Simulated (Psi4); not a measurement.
# BI3 (boron triiodide) at wB97X-V/def2-SVP (core potential)

Aim: the vertical ionisation energy of BI3 (boron triiodide) at wB97X-V/def2-SVP (core potential), from 2 runs. 

Program for the calculation: Psi4 1.11.

2 further runs of the same task are left out: 2 set aside as unsound or not needed.

## (1) Starting point

BI3 has 4 atoms, charge 0, and is taken as a singlet. As SMILES, `IB(I)I`. Geometry: relaxed at PBE0-D4/def2-TZVP.

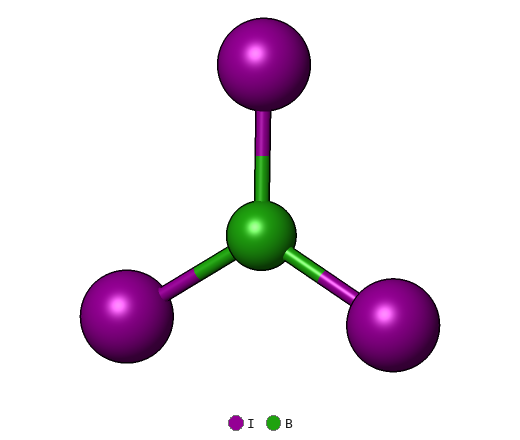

Viewed from a chosen angle; iodine purple, boron green.

## (2) A single-point energy at wB97X-V/def2-SVP (core potential)

The input, bi3_ase.py:

```python
import numpy as np
from ase.calculators.psi4 import Psi4
from ase import Atoms

mol = Atoms(['I', 'B', 'I', 'I'], positions=[
    [-1.308500, -0.295200, 1.615600],
    [0.013900, -0.015100, -0.005100],
    [1.876800, -1.006300, -0.030300],
    [-0.526500, 1.256300, -1.600500],
])
calc = Psi4(atoms=mol, method='wb97x-v', basis='def2-SVP', memory='1600MB', num_threads=1, charge=0, multiplicity=1, label='bi3', reference='rks')
calc.psi4.set_options({'puream': True, 'e_convergence': 1e-09, 'd_convergence': 1e-08, 'scf_type': 'pk', 'dft_radial_points': 99, 'dft_spherical_points': 590})
mol.calc = calc

print(f'energy: {mol.get_potential_energy():.6f} eV')
```

The run is started by

```bash
$ python bi3_ase.py
```

bi3.dat:

```text
[...]
    !!!  WARNING: ECP capability is in beta. Please check occupations closely.  !!!
[...]
  Running in c1 symmetry.
[...]
  Nuclear repulsion =  365.474936253031046
[...]
  Multiplicity = 1
[...]
  Nalpha       = 40
  Nbeta        = 40
[...]
    Number of basis functions: 92
[...]
   @RKS iter   1:  -917.71094508091562   -9.22837e+00   6.65561e-03 ADIIS/DIIS
[...]
   @RKS iter  12:  -917.96142324550044   -1.20508e-11   5.76006e-09 DIIS
[...]
    Orbital Energies [Eh]
    ---------------------
    Doubly Occupied:
       1A     -6.994822     2A     -6.962016     3A     -6.962008
       4A     -6.962004     5A     -4.993471     6A     -4.993464
       7A     -4.993460     8A     -4.983780     9A     -4.983772
      10A     -4.983767    11A     -4.980831    12A     -4.980823
      13A     -4.980819    14A     -2.047548    15A     -2.047523
      16A     -2.047517    17A     -2.044535    18A     -2.044525
      19A     -2.044521    20A     -2.042192    21A     -2.042186
      22A     -2.042118    23A     -2.033868    24A     -2.033843
      25A     -2.033837    26A     -2.033721    27A     -2.033714
      28A     -2.033697    29A     -0.885921    30A     -0.836264
      31A     -0.836258    32A     -0.585164    33A     -0.480687
      34A     -0.480685    35A     -0.438627    36A     -0.378663
[...]
  @RKS Final Energy:  -917.96142324550044
   => Energetics <=
    Nuclear Repulsion Energy =            365.4749362530310464
    One-Electron Energy =               -2316.0457396748201973
    Two-Electron Energy =                1081.5132023912667592
    DFT Exchange-Correlation Energy =     -49.2046126848050491
    Empirical Dispersion Energy =           0.0000000000000000
    VV10 Nonlocal Energy =                  0.3007904698271558
    Total Energy =                       -917.9614232455003275
[...]
 Multipole Moments:
 ------------------------------------------------------------------------------------
     Multipole            Electronic (a.u.)      Nuclear  (a.u.)        Total (a.u.)
 ------------------------------------------------------------------------------------
 L = 1.  Multiply by 2.5417464519 to convert [e a0] to [Debye]
 Dipole X            :          0.0003348           -0.0001733            0.0001615
 Dipole Y            :          0.0001142           -0.0001733           -0.0000591
 Dipole Z            :          0.0001376           -0.0001733           -0.0000357
 Magnitude           :                                                    0.0001756
[...]
```

The script printed:

```text
energy: -24979.002643 eV
```

Wall time 34 s (1 thread of Intel Xeon Platinum 8375C at 2.90GHz (Ice Lake), shared host); peak memory 0.85 GiB.

## (3) The doublet cation

The input, bi3.inp:

```
memory 1.6 GB

molecule system {
  1 2
  I
  B 1 r2
  I 2 r3 1 a3
  I 2 r4 3 a4 1 d4

  r2 = 2.110419
  r3 = 2.110334
  a3 = 119.99795
  r4 = 2.110401
  a4 = 119.99842
  d4 = 179.99477
  symmetry c1
  no_reorient
  no_com
}

set basis def2-SVP
set reference uks
set puream true
set e_convergence 1e-09
set d_convergence 1e-08
set scf_type pk
set dft_radial_points 99
set dft_spherical_points 590
set maxiter 200

result, w = energy('wb97x-v', return_wfn=True)
print_variables()
```

The run is started by

```bash
$ psi4 bi3.inp bi3.out -n 1
```

bi3.out:

```text
[...]
    !!!  WARNING: ECP capability is in beta. Please check occupations closely.  !!!
[...]
  Running in c1 symmetry.
[...]
  Nuclear repulsion =  365.474882942670149
[...]
  Multiplicity = 2
[...]
  Nalpha       = 40
  Nbeta        = 39
[...]
    Number of basis functions: 92
[...]
   @UKS iter   1:  -917.44550994980716   -9.01176e+00   5.40134e-03 DIIS/ADIIS
[...]
   @UKS iter  20:  -917.60682534274429   -1.21645e-11   9.48812e-09 DIIS
[...]
   @S^2 Observed:                7.564436745E-01
[...]
    Orbital Energies [Eh]
    ---------------------
    Alpha Occupied:
       1A     -7.182358     2A     -7.170039     3A     -7.170037
       4A     -7.170024     5A     -5.198826     6A     -5.198824
       7A     -5.198812     8A     -5.194929     9A     -5.194924
      10A     -5.194910    11A     -5.188235    12A     -5.188232
      13A     -5.188219    14A     -2.254174    15A     -2.254159
      16A     -2.254148    17A     -2.252970    18A     -2.252961
      19A     -2.252898    20A     -2.247562    21A     -2.247556
      22A     -2.247545    23A     -2.243955    24A     -2.243931
      25A     -2.243920    26A     -2.243007    27A     -2.243001
      28A     -2.242985    29A     -1.086795    30A     -1.039763
      31A     -1.039756    32A     -0.778360    33A     -0.675876
      34A     -0.675873    35A     -0.626263    36A     -0.581801
[...]
  @UKS Final Energy:  -917.60682534274429
   => Energetics <=
    Nuclear Repulsion Energy =            365.4748829426701491
    One-Electron Energy =               -2299.8341430979035067
    Two-Electron Energy =                1065.5086821184622750
    DFT Exchange-Correlation Energy =     -49.0551408051571656
    Empirical Dispersion Energy =           0.0000000000000000
    VV10 Nonlocal Energy =                  0.2988934991840069
    Total Energy =                       -917.6068253427442869
[...]
 Multipole Moments:
 ------------------------------------------------------------------------------------
     Multipole            Electronic (a.u.)      Nuclear  (a.u.)        Total (a.u.)
 ------------------------------------------------------------------------------------
 L = 1.  Multiply by 2.5417464519 to convert [e a0] to [Debye]
 Dipole X            :         -0.0002938            0.0002892           -0.0000046
 Dipole Y            :         -0.0002310            0.0000808           -0.0001502
 Dipole Z            :         -0.0001358            0.0000019           -0.0001339
 Magnitude           :                                                    0.0002013
[...]
```

Run time: 59 s. Hardware: 1 thread of Intel Xeon Platinum 8375C at 2.90GHz (Ice Lake), shared host; peak memory 0.84 GiB.

## (4) Outcome

Level: wB97X-V/def2-SVP (core potential).

| quantity | value |
| --- | --- |
| singlet BI3: total energy | -917.96142 Eh |
| singlet BI3: dipole moment | 0.00 D |
| singlet BI3: HOMO energy | -9.54 eV |
| singlet BI3: LUMO energy | -0.48 eV |
| singlet BI3: HOMO–LUMO gap | 9.06 eV |
| doublet cation: total energy | -917.60683 Eh |
| doublet cation: HOMO energy (highest over α and β) | -14.54 eV |
| doublet cation: LUMO energy (lowest over α and β) | -9.76 eV |
| doublet cation: ⟨S²⟩ | 0.756 |
| vertical ionisation energy (to the doublet cation) | 9.649 eV |

What this shows: Removing an electron at fixed nuclei costs 9.65 eV (931 kJ/mol). The negative HOMO energy of the first species, 9.54 eV, lies 0.11 eV below that difference.
